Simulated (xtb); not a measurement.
**C3H7FOSi: frequency calculation (part 1 of 2)**

The run: frequency calculation of C3H7FOSi. Method and program: GFN2-xTB (xtb 6.7.1 later snapshot).

The geometry was optimised with GFN2-xTB.

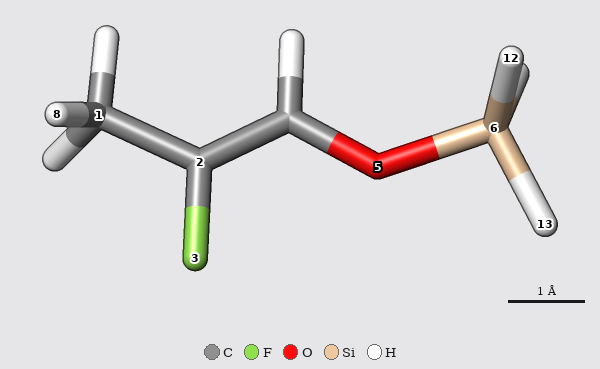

*The structure as given in the input (stick view, seen at a tilt; atoms are numbered from 1 in the order of the input).*

Bond lengths as drawn: C–C 1.33 to 1.49 Å, C–F 1.36 Å, C–H 1.08 to 1.09 Å, C–O 1.34 Å, H–Si 1.45 to 1.47 Å and O–Si 1.63 Å.

Input file (struc.xyz)
```
13
start
C      0.56331    -2.44079     0.09290
C      0.24679    -1.11557    -0.50903
F      0.31313    -1.11152    -1.86423
C     -0.07527    -0.00262     0.14170
O     -0.36332     1.15681    -0.47582
Si    -0.57836     2.67131     0.07723
H     -0.13124    -3.19268    -0.28057
H      1.56971    -2.74658    -0.19157
H      0.49328    -2.38988     1.17399
H     -0.12064    -0.01798     1.22277
H     -1.60177     2.68895     1.12689
H      0.66982     3.18791     0.64477
H     -0.98542     3.31264    -1.15903
```

File xcontrol
```
$hess
   sccacc=3
$end
```

Run as:
```bash
xtb struc.xyz --chrg 0 -u 0 -I xcontrol --hess > xtb.out 2> xtb.err
```

The program's output
```
* xtb version 6.7.1
   ID    Z sym.   atoms
    1    6 C      1, 2, 4
    2    9 F      3
    3    8 O      5
    4   14 Si     6
    5    1 H      7-13

           -------------------------------------------------
          |                Calculation Setup                |
           -------------------------------------------------

          program call               : xtb struc.xyz --chrg 0 -u 0 -I xcontrol --hess
          coordinate file            : struc.xyz
          omp threads                :                     1

           -------------------------------------------------
          |                 G F N 2 - x T B                 |
           -------------------------------------------------

      * Hamiltonian:
        H0-scaling (s, p, d)           1.850000    2.230000    2.230000
        zeta-weighting                 0.500000
      * Dispersion:
        s8                             2.700000
        a1                             0.520000
        a2                             5.000000
        s9                             5.000000
      * Repulsion:
        kExp                           1.500000    1.000000
        rExp                           1.000000
      * Coulomb:
        alpha                          2.000000
        third order                    shell-resolved
        anisotropic                    true
        a3                             3.000000
        a5                             4.000000
        cn-shift                       1.200000
        cn-exp                         4.000000
        max-rad                        5.000000

          ...................................................
          :                      SETUP                      :
          :.................................................:
          :  # basis functions                  37          :
          :  # atomic orbitals                  36          :
          :  # shells                           20          :
          :  # electrons                        36          :
          :  max. iterations                   250          :
          :  Hamiltonian                  GFN2-xTB          :
          :  restarted?                      false          :
          :  GBSA solvation                  false          :
          :  PC potential                    false          :
          :  electronic temp.          300.0000000     K    :
          :  accuracy                    1.0000000          :
          :  -> integral cutoff          0.2500000E+02      :
          :  -> integral neglect         0.1000000E-07      :
          :  -> SCF convergence          0.1000000E-05 Eh   :
          :  -> wf. convergence          0.1000000E-03 e    :
          :  Broyden damping             0.4000000          :
          :  net charge                          0          :
          :  unpaired electrons                  0          :
          ...................................................

 iter      E             dE          RMSdq      gap      omega  full diag
   1    -20.6739646 -0.206740E+02  0.680E+00    4.95       0.0  T
   2    -20.7436779 -0.697133E-01  0.370E+00    4.65       1.0  T
   3    -20.7359046  0.777323E-02  0.250E+00    4.76       1.0  T
   4    -20.7490668 -0.131621E-01  0.119E+00    4.71       1.0  T
   5    -20.7491519 -0.850974E-04  0.543E-01    4.71       1.0  T
   6    -20.7502583 -0.110646E-02  0.155E-01    4.70       1.0  T
   7    -20.7502852 -0.268787E-04  0.620E-02    4.70       1.0  T
   8    -20.7502885 -0.323355E-05  0.180E-02    4.70       1.5  T
   9    -20.7502894 -0.931978E-06  0.568E-03    4.70       4.9  T
  10    -20.7502894 -0.242976E-07  0.129E-03    4.70      21.5  T
  11    -20.7502894 -0.366501E-08  0.367E-04    4.70      75.6  T
  12    -20.7502894 -0.223526E-09  0.206E-04    4.70     134.4  T

   *** convergence criteria satisfied after 12 iterations ***

         #    Occupation            Energy/Eh            Energy/eV
      -------------------------------------------------------------
         1        2.0000           -0.8062722             -21.9398
       ...           ...                  ...                  ...
        12        2.0000           -0.4881785             -13.2840
        13        2.0000           -0.4858618             -13.2210
        14        2.0000           -0.4709792             -12.8160
        15        2.0000           -0.4474219             -12.1750
        16        2.0000           -0.4311383             -11.7319
        17        2.0000           -0.4257908             -11.5864
        18        2.0000           -0.3856965             -10.4953 (HOMO)
        19                         -0.2130913              -5.7985 (LUMO)
        20                         -0.1822822              -4.9602
        21                         -0.1705173              -4.6400
        22                         -0.1562553              -4.2519
        23                         -0.0452494              -1.2313
       ...                                ...                  ...
        36                          0.7793110              21.2061
      -------------------------------------------------------------
                  HL-Gap            0.1726051 Eh            4.6968 eV
             Fermi-level           -0.2993939 Eh           -8.1469 eV

 SCC (total)                   0 d,  0 h,  0 min,  0.007 sec
 SCC setup                      ...        0 min,  0.000 sec (  1.101%)
 Dispersion                     ...        0 min,  0.000 sec (  0.763%)
 classical contributions        ...        0 min,  0.000 sec (  0.154%)
 integral evaluation            ...        0 min,  0.001 sec ( 12.764%)
 iterations                     ...        0 min,  0.004 sec ( 58.777%)
 molecular gradient             ...        0 min,  0.002 sec ( 25.312%)
 printout                       ...        0 min,  0.000 sec (  0.942%)

         :::::::::::::::::::::::::::::::::::::::::::::::::::::
         ::                     SUMMARY                     ::
         :::::::::::::::::::::::::::::::::::::::::::::::::::::
         :: total energy             -20.550373115393 Eh    ::
         :: gradient norm              0.000037525733 Eh/a0 ::
         :: HOMO-LUMO gap              4.696824531060 eV    ::
         ::.................................................::
         :: SCC energy               -20.750295273634 Eh    ::
         :: -> isotropic ES            0.040338076723 Eh    ::
         :: -> anisotropic ES          0.003386331586 Eh    ::
         :: -> anisotropic XC         -0.001267888169 Eh    ::
         :: -> dispersion             -0.007194119919 Eh    ::
         :: repulsion energy           0.199922158242 Eh    ::
         :: add. restraining           0.000000000000 Eh    ::
         :: total charge               0.000000000000 e     ::
         :::::::::::::::::::::::::::::::::::::::::::::::::::::

           -------------------------------------------------
          |                Numerical Hessian                |
           -------------------------------------------------
step length          :   0.00500
SCC accuracy         :   3.00000
Hessian scale factor :   1.00000
frozen atoms in %    :   0.00000    0
RMS gradient         :   0.00004
estimated CPU  time      0.00 min

writing file <hessian>, containing the non-mass-weighted Hessian matrix in atomic units (Eₕ/Bohr²).

 projected vibrational frequencies (cm⁻¹)
eigval :       -0.00    -0.00     0.00     0.00     0.00     0.00
eigval :       34.33   100.37   111.38   129.56   234.19   272.39
eigval :      344.94   472.27   527.01   599.28   631.23   741.80
eigval :      799.31   817.23   832.13   844.37   880.60  1005.03
eigval :     1031.34  1182.81  1236.56  1305.80  1393.44  1454.12
eigval :     1470.45  1742.14  2228.51  2258.28  2376.09  3004.27
eigval :     3020.93  3042.26  3073.53
           -------------------------------------------------
          |                Property Printout                |
           -------------------------------------------------

    * Orbital Energies and Occupations

         #    Occupation            Energy/Eh            Energy/eV
      -------------------------------------------------------------
         1        2.0000           -0.8062712             -21.9398
       ...           ...                  ...                  ...
         6        2.0000           -0.5849027             -15.9160
         7        2.0000           -0.5518247             -15.0159
         8        2.0000           -0.5430335             -14.7767
         9        2.0000           -0.5407608             -14.7149
        10        2.0000           -0.5128487             -13.9553
        11        2.0000           -0.5091557             -13.8548
        12        2.0000           -0.4881780             -13.2840
        13        2.0000           -0.4858612             -13.2210
        14        2.0000           -0.4709785             -12.8160
        15        2.0000           -0.4474213             -12.1750
        16        2.0000           -0.4311397             -11.7319
        17        2.0000           -0.4257919             -11.5864
        18        2.0000           -0.3856955             -10.4953 (HOMO)
        19                         -0.2130905              -5.7985 (LUMO)
        20                         -0.1822846              -4.9602
        21                         -0.1705198              -4.6401
        22                         -0.1562574              -4.2520
        23                         -0.0452510              -1.2313
        24                         -0.0149974              -0.4081
        25                          0.0398366               1.0840
        26                          0.0859729               2.3394
        27                          0.1600543               4.3553
        28                          0.1937593               5.2725
        29                          0.2069148               5.6304
       ...                                ...                  ...
        36                          0.7793098              21.2061
      -------------------------------------------------------------
                  HL-Gap            0.1726050 Eh            4.6968 eV
             Fermi-level           -0.2993930 Eh           -8.1469 eV

     #   Z          covCN         q      C6AA      α(0)
     1   6          3.756    -0.122    22.892     6.822
     2   6          2.743     0.133    25.082     8.200
     3   9          0.787    -0.221    11.455     3.998
     4   6          2.826     0.071    26.404     8.420
     5   8          1.625    -0.325    19.467     5.955
     6  14          3.587     0.503    98.224    19.047
     7   1          0.925     0.072     2.062     2.245
     8   1          0.925     0.072     2.066     2.248
     9   1          0.925     0.053     2.282     2.362
    10   1          0.925     0.026     2.648     2.545
    11   1          0.918    -0.092     5.297     3.600
    12   1          0.918    -0.089     5.186     3.562
    13   1          0.921    -0.080     4.914     3.467

 Mol. C6AA /au·bohr⁶  :       2025.669409
 Mol. C8AA /au·bohr⁸  :      57520.685706
 Mol. α(0) /au        :         72.470532

Wiberg/Mayer (AO) data.
largest (>0.10) Wiberg bond orders for each atom

 ---------------------------------------------------------------------------
     #   Z sym  total        # sym  WBO       # sym  WBO       # sym  WBO
```

Run time: the xtb run behind this (13 atoms in its input) took 0.32 s of wall time on one thread of Arm Neoverse V1. The host was shared with other jobs, which can slow a run.
